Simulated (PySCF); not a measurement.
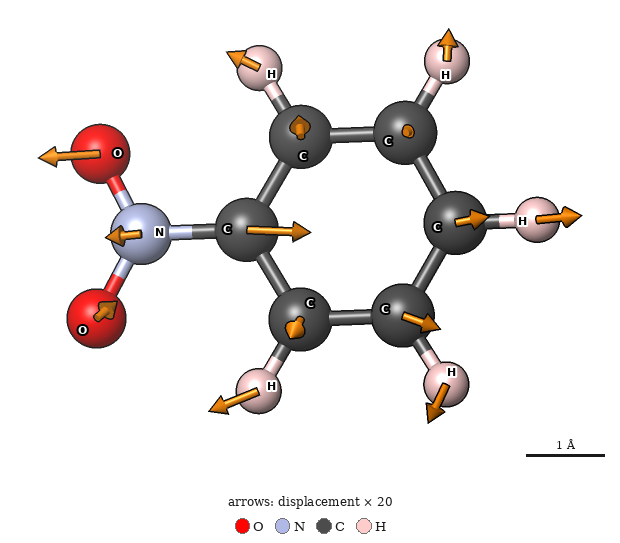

This is a relaxation of C6H5NO2. The starting structure is drawn; orange arrows show the displacements, magnified 20 times. The two geometries are superimposed by the best rigid fit.

A ball-and-stick model, seen at a tilt.

The start comes from GFN2-xTB. Its atoms were then displaced at random by about 0.01 Å.

These are results of PBE0-D3(BJ)/def2-SVP geometry optimisation, gas phase (PySCF), not measurements. 

Question: What did the optimiser do to the structure, and how much energy did it gain?

Answer: The atom that moves furthest after the best rigid fit is a C atom (0.043 Å). By element the largest moves are C 0.043 Å, O 0.041 Å, H 0.036 Å, N 0.025 Å. Near-neighbour distances that change, for instance: C–N 1.403 → 1.471 Å, N–O 1.241 → 1.211 Å, C–C 1.363 → 1.392 Å, C–C 1.385 → 1.396 Å. Bond angles that change, for instance: C–C–C 118.4° → 122.4°, C–C–C 121.1° → 118.5°, C–C–H 117.7° → 120.2°. Over 15 geometry steps the energy falls by 15.7 kJ/mol.

Run time: the PBE0-D3(BJ)/def2-SVP geometry optimisation behind this (14 atoms in its input) took 2.8 min on one thread of Arm Neoverse V1, with a peak memory of 0.6 GiB. The host was shared with other jobs, which can slow a run.
